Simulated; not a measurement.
```sh
dft run in.yaml --threads 2 --pin off --events-out ev --progress --plain --max-ram 4352MiB
```

```yaml
crystal:
  periodic: [false, false, false]
  atoms:
    - {symbol: B, position_ang: [1.334363, -0.462793, 1.681073]}
    - {symbol: C, position_ang: [0.448314, -0.192585, 0.569603]}
    - {symbol: S, position_ang: [-0.546843, -0.449706, -0.614527]}
    - {symbol: S, position_ang: [-1.235833, 1.105084, -1.636150]}
basis:
  gaussian: {orbitals: "def2-TZVPPD.json"}
total_charge: -1
hamiltonian: {xc: pbe, dispersion: d4}
```

What structure does this define?

It has 4 atoms: 1 carbon, 1 boron and 2 sulfur (CBS2(-)). This geometry has Cs symmetry. All atoms lie on one plane. Coordination: 1 C bent; 1 S bent.

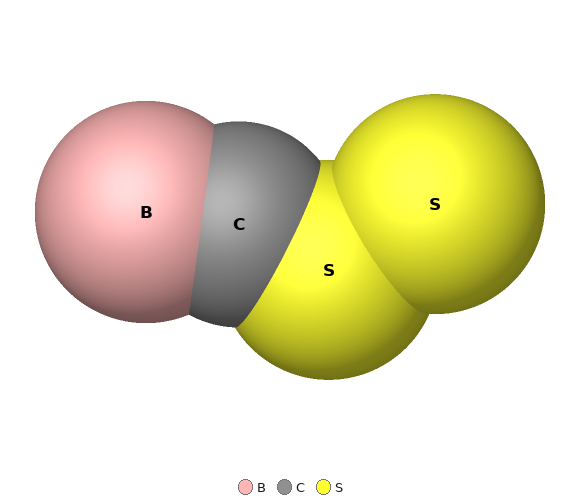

The PBE-D4/def2-TZVPPD run behind this (4 atoms in its input) needed 2.5 s (wall time) on 2 threads of Arm Neoverse V2. The host was shared, and the program was a development build.
